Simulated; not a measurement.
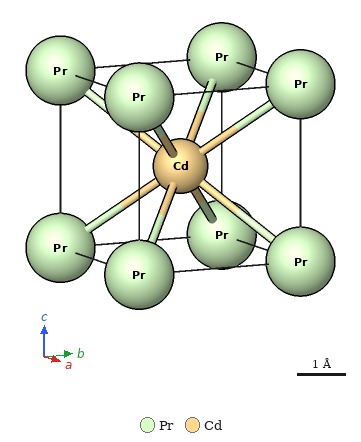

The input geometry (ball-and-stick view of the cell of the calculation, seen at an oblique angle). Near neighbours in the crystal (not all of them lie inside the picture): Pr has 8 Cd at 3.30 Å; Cd has 8 Pr at 3.30 Å.

# Run report: PrCd, single-point calculation (part 1 of 2)

- system: PrCd (2 atoms in the cell)
- method: DFT PBE+U by linear response, scalar-relativistic, plane waves, PAW

The run did not end well. It belongs to a series of runs on one base structure; here: U by linear-response.

Input file:
```yaml
crystal:
  lattice:
    - [3.8081650749, 0.0, 0.0]
    - [0.0, 3.8110339756, 0.0]
    - [0.0, 0.0, 3.8193497179]
  atoms:
    - { symbol: Pr, position: [0.0, 0.0, 0.0], spin: 2.0 }
    - { symbol: Cd, position: [0.5, 0.5, 0.5] }
basis:
  ecutwfc: 420
  ecutrho_ratio: 4
kpoints:
  mp_grid: { grid: [6, 6, 6] }
hamiltonian:
  xc: pbe
  hubbard:
    sites: [{ species: Pr, l: f, u_eff: linear-response }]
    lr: { qmesh: [3, 3, 3] }
scf:
  occupations: { method: gaussian, width: 0.05 }
output:
  forces: true
  stress: true
  eigenvalues: true
  populations: true
  hubbard: { sites: [{ species: Pr, l: f }] }
  dos: { projected: true, de: 0.02 }
  write_density: true
  write_potential: true
  elf: true
  volumetric_format: npy
magnetization:
  spin_polarized: true
```

Machine: 4 threads of Arm Neoverse V2, 24 GiB of memory available, shared host.

Run as:
```bash
dft run input.yaml --threads 4 --pin off --max-ram 6144MiB --backend cpu --events-out ev --progress --plain --runs-dir out
```

What the program printed:
```
Warning: output.stress: scf.convergence.dr2_threshold = 1e-7 eV (the SCF's general default) is looser than the 2e-10 eV advised for a printed stress (1e-10 eV for each atom of the cell: 2). What an SCF threshold leaves in a stress goes as its square root, and in the free energy as the threshold itself, and one threshold admits the most on a small cell: of the crystals measured, under no hybrid functional and no lock of the moments, on runs that ended without the residual-converged pass, on stresses that held no estimate of that error, the worst erred by over 100 MPa in a component at 1e-7 eV an atom and by under 5 at 1e-10. Set scf.convergence.dr2_threshold to 2e-10 eV or tighter. The threshold is an SCF's pass mark: one that does not reach it within its budget of iterations ends unconverged, or closes short of it on a stop that the run arms, and scf.convergence.dr2_threshold's page says what that costs each kind of run
Pr: projections on atomic orbitals take those of the free atom [Kr 4d10] 4f3 5s2 5p6 5d0 6s2, of charge +0.00 (hamiltonian.pseudopotentials.projection_atoms); the dataset's partial waves leave at most 1.4e-3 of an orbital's norm unspanned inside its sphere
Cd: projections on atomic orbitals take those of the free atom [Ar 3d10] 4s2 4p6 4d10 5s2, of charge +0.00 (hamiltonian.pseudopotentials.projection_atoms); the dataset's partial waves leave at most 1.3e-5 of an orbital's norm unspanned inside its sphere
Engine: dft, aarch64-unknown-linux-gnu
Pseudopotentials: kind: paw
Pseudopotential: Pr, paw, valence charge 13, recommended cutoff 420 eV (normal), Pr.paw
Pseudopotential: Cd, paw, valence charge 20, recommended cutoff 420 eV (normal), Cd.paw
Functional definition: PBE
  parameter kappa = 0.804
  parameter beta = 0.06672455060314922
  exchange = pbe_x(kappa = kappa, mu = beta*pi^2/3)
  correlation = pbe_c(beta = beta)
davidson cushion auto → on  (block headroom 4 < Hubbard manifold empty extent 6; pin scf.eigensolver.cushion to override)
LR-U cycle 1: input U_eff = [0.000] eV
Crystal: 2 atoms, lattice volume = 55.430 Å³
Basis set: ecut = 420 eV, 1045 PW (Γ), exchange–correlation on 54×54×54 points (8 copies of the dense FFT grid, shifted against one another)
Bands: 22, of which v1, the nominal top of the filled ones, is band 17 counted from 1 (16 counted from 0)
Symmetry: 8 space group operations
Space group: Pmmm (ITA 47), of the structure as read, at distance tolerance 3.8e-5 Å
Magnetic group: BNS 47.249 (UNI 347), of the structure as read, at distance tolerance 3.8e-5 Å
k-points: 64 of 216
Non-local potential: Pr, projectors of the file, l = 0: 3, l = 1: 2, l = 2: 2, l = 3: 3
Non-local potential: Cd, projectors of the file, l = 0: 3, l = 1: 2, l = 2: 2, l = 3: 1
PAW form: soft (Blöchl's): semilocal exchange-correlation on the pseudo side does not see the compensation charge
PAW one-centre angular grid: Pr, 590 points (default); XC on 64 Gauss nodes
PAW one-centre angular grid: Cd, 590 points (default); XC on 64 Gauss nodes
Initial density: superposition of atomic densities (chi_scale 0.1, normalization cell)
Starting moments: Σ|m| = 2 μB on 1 of 2 sites
Initial wavefunctions: pseudopotential atomic-orbital guess
Functional: x = pbe(κ = 0.804, μ = 0.2195149727645171), c = pbe(β = 0.06672455060314922)
iter 1 solved again at ethr=3.73e-2 eV; its pass at ethr=1.00e-1 eV (dr2=1.23e1 eV) is discarded
SCF iter   1: F=—  HF=-15189.459373 eV  |F-HF|=—  |Δ(HF+E_count)|=         —  Δρ=1.99e-1 (↑1.99e-1 ↓7.97e-2)  dr2=1.09e1  dr2_m=9.55e0  M=3.475 μB ∫|m|=3.477 μB  β_m=1.00  ethr=3.73e-2  ⟨swp⟩=2.3  Hψ=13511  notcnv=0
preconditioner: auto → Kerker (q_TF=auto, 2.502 Å⁻¹)  [metal: Δε(μ)=0.002 eV  Ē_g=8.113 eV  σ=0.050 eV  W_gap=0.03  n_scr=18 (ndim 8)  ℏωp=23.9 eV  f_vac=0.000  D(μ)=31.64/eV (n_scr^D=996)]
spin=Collinear: Kerker preconditioning applied to the charge; magnetization (m = ρ↑ − ρ↓) channel mixes plain (no charge-response kernel on spin).
SCF iter   2: F=—  HF=-15189.932886 eV  |F-HF|=—  |Δ(HF+E_count)|=   4.74e-1  Δρ=2.05e-1 (↑2.05e-1 ↓2.69e-2)  dr2=2.22e1  dr2_m=5.46e0  M=0.907 μB ∫|m|=0.913 μB  β_m=0.30  ethr=3.30e-2  ⟨swp⟩=4.4  Hψ=7879  notcnv=0
preconditioner: auto → Resta (q_TF=auto, 2.502 Å⁻¹)  ε∞=6.6  [insulator: Δε(μ)=0.100 eV  Ē_g=10.085 eV  σ=0.050 eV  W_gap=0.76  n_scr=18 (ndim 8)  ℏωp=23.9 eV  f_vac=0.000  D(μ)=1.33/eV (n_scr^D=6)  ε∞_Penn≈6.6]
spin=Collinear: Resta preconditioning applied to the charge; magnetization (m = ρ↑ − ρ↓) channel mixes plain (no charge-response kernel on spin).
iter 3 solved again at ethr=9.02e-4 eV; its pass at ethr=3.30e-2 eV (dr2=2.98e-1 eV) is discarded
SCF iter   3: F=—  HF=-15188.719844 eV  |F-HF|=—  |Δ(HF+E_count)|=    1.21e0  Δρ=2.44e-2 (↑1.78e-2 ↓2.44e-2)  dr2=2.75e-1  dr2_m=1.83e-1  M=2.579 μB ∫|m|=2.579 μB  β_m=1.00  ethr=9.02e-4  ⟨swp⟩=4.4  Hψ=13928  notcnv=0  defer=8
SCF iter   4: F=—  HF=-15188.912750 eV  |F-HF|=—  |Δ(HF+E_count)|=   1.93e-1  Δρ=5.69e-2 (↑5.69e-2 ↓6.61e-3)  dr2=1.62e0  dr2_m=4.76e-1  M=2.974 μB ∫|m|=2.975 μB  β_m=1.00  ethr=8.34e-4  ⟨swp⟩=3.5  Hψ=8353  notcnv=0
SCF iter   5: F=—  HF=-15189.075634 eV  |F-HF|=—  |Δ(HF+E_count)|=   1.63e-1  Δρ=3.11e-2 (↑3.11e-2 ↓7.39e-3)  dr2=3.63e-1  dr2_m=1.60e-1  M=2.554 μB ∫|m|=2.554 μB  β_m=0.30  ethr=8.34e-4  ⟨swp⟩=3.8  Hψ=7849  notcnv=0
SCF iter   6: F=—  HF=-15189.219776 eV  |F-HF|=—  |Δ(HF+E_count)|=   1.44e-1  Δρ=3.11e-2 (↑3.11e-2 ↓4.72e-3)  dr2=5.85e-1  dr2_m=1.18e-1  M=2.522 μB ∫|m|=2.523 μB  β_m=0.30  ethr=8.34e-4  ⟨swp⟩=2.1  Hψ=6286  notcnv=0
SCF iter   7: F=—  HF=-15189.262599 eV  |F-HF|=—  |Δ(HF+E_count)|=   4.28e-2  Δρ=6.11e-3 (↑6.11e-3 ↓5.59e-3)  dr2=7.78e-3  dr2_m=1.35e-2  M=2.737 μB ∫|m|=2.738 μB  β_m=1.00  ethr=8.34e-4  ⟨swp⟩=2.0  Hψ=6277  notcnv=0
SCF iter   8: F=—  HF=-15189.307475 eV  |F-HF|=—  |Δ(HF+E_count)|=   4.49e-2  Δρ=1.13e-2 (↑1.13e-2 ↓1.12e-3)  dr2=5.45e-2  dr2_m=1.91e-2  M=2.750 μB ∫|m|=2.751 μB  β_m=1.00  ethr=2.36e-5  ⟨swp⟩=4.1  Hψ=7988  notcnv=0
SCF iter   9: F=—  HF=-15189.345944 eV  |F-HF|=—  |Δ(HF+E_count)|=   3.85e-2  Δρ=8.33e-3 (↑8.33e-3 ↓1.55e-3)  dr2=3.32e-2  dr2_m=7.50e-3  M=2.741 μB ∫|m|=2.742 μB  β_m=1.00  ethr=2.36e-5  ⟨swp⟩=3.2  Hψ=7177  notcnv=0
SCF iter  10: F=—  HF=-15189.372713 eV  |F-HF|=—  |Δ(HF+E_count)|=   2.68e-2  Δρ=6.01e-3 (↑6.01e-3 ↓1.38e-3)  dr2=1.12e-2  dr2_m=4.19e-3  M=2.739 μB ∫|m|=2.740 μB  β_m=0.30  ethr=2.36e-5  ⟨swp⟩=3.4  Hψ=7574  notcnv=0
Mixer restart at iter 10: flushing history
spin-set hold released at iteration 10 (site moments contracting): the magnetisation degrees of freedom join the quasi-Newton model from the next iteration; the mixer history was flushed
SCF iter  11: F=—  HF=-15189.394310 eV  |F-HF|=—  |Δ(HF+E_count)|=   2.16e-2  Δρ=1.17e-2 (↑1.17e-2 ↓1.05e-3)  dr2=7.83e-2  dr2_m=1.60e-2  M=2.744 μB ∫|m|=2.745 μB  β_m=0.43  ethr=2.36e-5  ⟨swp⟩=3.2  Hψ=7073  notcnv=0  recentre
SCF iter  12: F=—  HF=-15189.403335 eV  |F-HF|=—  |Δ(HF+E_count)|=   9.02e-3  Δρ=6.39e-3 (↑6.39e-3 ↓6.68e-4)  dr2=1.47e-2  dr2_m=5.13e-3  M=2.738 μB ∫|m|=2.738 μB  β_m=0.24  ethr=2.36e-5  ⟨swp⟩=3.5  Hψ=7512  notcnv=0
SCF iter  13: F=—  HF=-15189.421242 eV  |F-HF|=—  |Δ(HF+E_count)|=   1.79e-2  Δρ=5.88e-3 (↑5.88e-3 ↓3.08e-4)  dr2=8.78e-3  dr2_m=4.31e-3  M=2.740 μB ∫|m|=2.740 μB  β_m=0.30  ethr=2.36e-5  ⟨swp⟩=2.4  Hψ=6060  notcnv=0  defer=5
SCF iter  14: F=—  HF=-15189.430189 eV  |F-HF|=—  |Δ(HF+E_count)|=   8.95e-3  Δρ=5.22e-3 (↑5.22e-3 ↓4.13e-4)  dr2=1.48e-2  dr2_m=3.48e-3  M=2.738 μB ∫|m|=2.738 μB  β_m=0.46  ethr=2.36e-5  ⟨swp⟩=3.3  Hψ=6997  notcnv=0
SCF iter  15: F=—  HF=-15189.429706 eV  |F-HF|=—  |Δ(HF+E_count)|=   4.83e-4  Δρ=1.28e-3 (↑1.28e-3 ↓1.62e-4)  dr2=2.31e-4  dr2_m=2.30e-4  M=2.740 μB ∫|m|=2.741 μB  β_m=0.73  ethr=2.36e-5  ⟨swp⟩=2.2  Hψ=6262  notcnv=0
SCF iter  16: F=—  HF=-15189.430474 eV  |F-HF|=—  |Δ(HF+E_count)|=   7.68e-4  Δρ=2.49e-3 (↑2.49e-3 ↓1.29e-4)  dr2=2.09e-3  dr2_m=7.99e-4  M=2.741 μB ∫|m|=2.741 μB  β_m=0.73  ethr=6.99e-7  ⟨swp⟩=4.6  Hψ=8143  notcnv=0
SCF iter  17: F=—  HF=-15189.432213 eV  |F-HF|=—  |Δ(HF+E_count)|=   1.74e-3  Δρ=1.47e-3 (↑1.47e-3 ↓3.34e-5)  dr2=3.52e-4  dr2_m=2.70e-4  M=2.741 μB ∫|m|=2.741 μB  β_m=0.78  ethr=6.99e-7  ⟨swp⟩=4.0  Hψ=7363  notcnv=0
SCF iter  18: F=—  HF=-15189.432902 eV  |F-HF|=—  |Δ(HF+E_count)|=   6.89e-4  Δρ=1.76e-3 (↑1.76e-3 ↓3.41e-5)  dr2=5.08e-4  dr2_m=3.89e-4  M=2.741 μB ∫|m|=2.741 μB  β_m=0.76  ethr=6.99e-7  ⟨swp⟩=2.0  Hψ=5655  notcnv=0
SCF iter  19: F=—  HF=-15189.430842 eV  |F-HF|=—  |Δ(HF+E_count)|=   2.06e-3  Δρ=7.43e-4 (↑7.43e-4 ↓2.57e-5)  dr2=2.65e-4  dr2_m=6.74e-5  M=2.741 μB ∫|m|=2.741 μB  β_m=0.87  ethr=6.99e-7  ⟨swp⟩=3.5  Hψ=6289  notcnv=0
SCF iter  20: F=—  HF=-15189.430824 eV  |F-HF|=—  |Δ(HF+E_count)|=   1.78e-5  Δρ=1.73e-4 (↑1.73e-4 ↓1.81e-5)  dr2=1.53e-5  dr2_m=3.68e-6  M=2.740 μB ∫|m|=2.741 μB  β_m=0.94  ethr=6.99e-7  ⟨swp⟩=2.0  Hψ=5662  notcnv=0
SCF iter  21: F=—  HF=-15189.430827 eV  |F-HF|=—  |Δ(HF+E_count)|=   3.21e-6  Δρ=1.32e-4 (↑1.32e-4 ↓9.42e-6)  dr2=1.02e-5  dr2_m=2.14e-6  M=2.740 μB ∫|m|=2.741 μB  β_m=0.97  ethr=4.64e-8  ⟨swp⟩=3.9  Hψ=6462  notcnv=0
SCF iter  22: F=—  HF=-15189.430827 eV  |F-HF|=—  |Δ(HF+E_count)|=   5.25e-7  Δρ=2.16e-5 (↑2.16e-5 ↓3.84e-6)  dr2=1.22e-7  dr2_m=6.00e-8  M=2.740 μB ∫|m|=2.741 μB  β_m=0.98  ethr=3.10e-8  ⟨swp⟩=2.0  Hψ=5656  notcnv=0
SCF iter  23: F=—  HF=-15189.430827 eV  |F-HF|=—  |Δ(HF+E_count)|=   2.59e-8  Δρ=1.04e-5 (↑1.04e-5 ↓2.23e-6)  dr2=3.68e-8  dr2_m=1.17e-8  M=2.740 μB ∫|m|=2.741 μB  β_m=0.95  ethr=3.69e-10  ⟨swp⟩=4.5  Hψ=7146  notcnv=0
SCF iter  24: F=—  HF=-15189.430827 eV  |F-HF|=—  |Δ(HF+E_count)|=   5.10e-9  Δρ=1.08e-5 (↑1.08e-5 ↓1.10e-6)  dr2=5.60e-8  dr2_m=1.35e-8  M=2.740 μB ∫|m|=2.741 μB  β_m=0.89  ethr=1.12e-10  ⟨swp⟩=2.5  Hψ=5731  notcnv=0
SCF iter  25: F=—  HF=-15189.430827 eV  |F-HF|=—  |Δ(HF+E_count)|=   5.21e-9  Δρ=7.95e-7 (↑7.95e-7 ↓3.78e-7)  dr2=2.68e-10  dr2_m=6.36e-11  M=2.740 μB ∫|m|=2.741 μB  β_m=0.86  ethr=1.12e-10  ⟨swp⟩=2.0  Hψ=5656  notcnv=0
SCF iter  26: F=—  HF=-15189.430827 eV  |F-HF|=—  |Δ(HF+E_count)|=  1.87e-10  Δρ=1.69e-6 (↑1.69e-6 ↓1.06e-7)  dr2=1.70e-9  dr2_m=3.55e-10  M=2.740 μB ∫|m|=2.741 μB  β_m=0.86  ethr=1.47e-12 (applied; sched 1.00e-12)  ⟨swp⟩=4.2  Hψ=8458  notcnv=0
SCF iter  27: F=—  HF=-15189.430827 eV  |F-HF|=—  |Δ(HF+E_count)|=  4.55e-11  Δρ=3.56e-7 (↑3.56e-7 ↓2.50e-8)  dr2=3.31e-11  dr2_m=1.51e-11  M=2.740 μB ∫|m|=2.741 μB  β_m=0.93  ethr=1.03e-12 (applied; sched 1.00e-12)  ⟨swp⟩=2.6  Hψ=5828  notcnv=0
SCF iter  28: F=—  HF=-15189.430827 eV  |F-HF|=—  |Δ(HF+E_count)|=  5.64e-11  Δρ=3.47e-7 (↑3.47e-7 ↓1.11e-8)  dr2=1.47e-11  dr2_m=1.49e-11  M=2.740 μB ∫|m|=2.741 μB  β_m=0.92  ethr=1.00e-12  ⟨swp⟩=2.0  Hψ=5656  notcnv=0
SCF iter  29: F=—  HF=-15189.430827 eV  |F-HF|=—  |Δ(HF+E_count)|=  1.35e-10  Δρ=5.48e-7 (↑5.48e-7 ↓1.48e-8)  dr2=3.33e-11  dr2_m=3.79e-11  M=2.740 μB ∫|m|=2.741 μB  β_m=0.82  ethr=1.00e-12  ⟨swp⟩=2.0  Hψ=5656  notcnv=0  recentre
SCF iter  30: F=-15189.430827 eV  HF=-15189.430827 eV  |F-HF|=1.09e-11  |Δ(HF+E_count)|=  2.24e-10  Δρ=8.80e-8 (↑8.80e-8 ↓1.61e-8)  dr2=5.78e-12  dr2_m=8.68e-13  M=2.740 μB ∫|m|=2.741 μB  ethr=1.00e-12  ⟨swp⟩=2.0  Hψ=5656  notcnv=0
SCF 1 converged in 30 iterations: F = -15189.430827 eV  dr2 = 5.78e-12
  greatest PAW one-centre occupation: 1.000 electrons in one spin orbital (limit 2), on the Cd atom at site 1 (counted from 0), in its partial waves of l = 0
LR-U reference ψ shed before the perturbed-orbit SCFs — 0.05 GiB of wavefunction and exchange-operator storage released
NSCF: frozen V_eff on 64 k-points
NSCF: frozen V_eff on 432 k-points
DFPT response loops at q = (0.3333333333333333, 0.3333333333333333, 0.3333333333333333) (fractional): preconditioner auto → Kerker (q_TF=auto, 2.502 Å⁻¹) (partly filled bands, converged f_vac=0.000); β = 1.00, the filter's whole step (`scf.mixing.beta` (0.30) is not read by the response loops under this deck's `scf.mixing.preconditioner`; to damp them name `kerker` or `kerker_dos`, under which they read `scf.mixing.beta`, and type it under 1.00, their step now; both keys bind the ground state too); Broyden in place of MSR1
NSCF: frozen V_eff on 288 k-points
DFPT response loops at q = (0, 0.3333333333333333, 0.3333333333333333) (fractional): mixed as the last ones told, above
NSCF: frozen V_eff on 288 k-points
DFPT response loops at q = (0.3333333333333333, 0, 0.3333333333333333) (fractional): mixed as the last ones told, above
NSCF: frozen V_eff on 288 k-points
DFPT response loops at q = (0.3333333333333333, 0.3333333333333333, 0) (fractional): mixed as the last ones told, above
NSCF: frozen V_eff on 192 k-points
DFPT response loops at q = (0, 0, 0.3333333333333333) (fractional): mixed as the last ones told, above
NSCF: frozen V_eff on 192 k-points
DFPT response loops at q = (0, 0.3333333333333333, 0) (fractional): mixed as the last ones told, above
NSCF: frozen V_eff on 192 k-points
DFPT response loops at q = (0.3333333333333333, 0, 0) (fractional): mixed as the last ones told, above
NSCF: frozen V_eff on 64 k-points
DFPT response loops at q = (0, 0, 0) (fractional): mixed as the last ones told, above
LR-U cycle 1: largest |computed − input| of the U and V asked for = 3.9862 eV
LR-U result after 1 cycle(s), on the 3×3×3 q mesh at shift [0, 0, 0]:
  orbit [0]: n₀ = 2.4594, χ₀ = -7.3203 eV⁻¹, χ = -0.2423 eV⁻¹, U = 3.986 eV (written back: yes)
  q = [0.0000, 0.0000, 0.0000], weight 0.0370: sites [0] shifted on 64 pairs of k-points with 30 bands, 9 passes, the loops' stops and last bands leave some 1.8e-4 eV⁻¹ in χ
  q = [0.0000, 0.0000, 0.3333], weight 0.0741: sites [0] shifted on 96 pairs of k-points with 30 bands, 13 passes, the loops' stops and last bands leave some 1.6e-4 eV⁻¹ in χ
  q = [0.0000, 0.3333, 0.0000], weight 0.0741: sites [0] shifted on 96 pairs of k-points with 30 bands, 13 passes, the loops' stops and last bands leave some 1.6e-4 eV⁻¹ in χ
  q = [0.0000, 0.3333, 0.3333], weight 0.1481: sites [0] shifted on 144 pairs of k-points with 30 bands, 15 passes, the loops' stops and last bands leave some 1.9e-4 eV⁻¹ in χ
  q = [0.3333, 0.0000, 0.0000], weight 0.0741: sites [0] shifted on 96 pairs of k-points with 30 bands, 13 passes, the loops' stops and last bands leave some 1.6e-4 eV⁻¹ in χ
  q = [0.3333, 0.0000, 0.3333], weight 0.1481: sites [0] shifted on 144 pairs of k-points with 30 bands, 16 passes, the loops' stops and last bands leave some 1.5e-4 eV⁻¹ in χ
  q = [0.3333, 0.3333, 0.0000], weight 0.1481: sites [0] shifted on 144 pairs of k-points with 30 bands, 10 passes, the loops' stops and last bands leave some 1.9e-4 eV⁻¹ in χ
  q = [0.3333, 0.3333, 0.3333], weight 0.2963: sites [0] shifted on 216 pairs of k-points with 30 bands, 28 passes, the loops' stops and last bands leave some 1.8e-4 eV⁻¹ in χ
```

Timing: the run behind this (2 atoms in its input) was stopped at its time limit after 4.1 min of wall time on 4 threads of Arm Neoverse V2. The machine was shared, and the program was a development build.
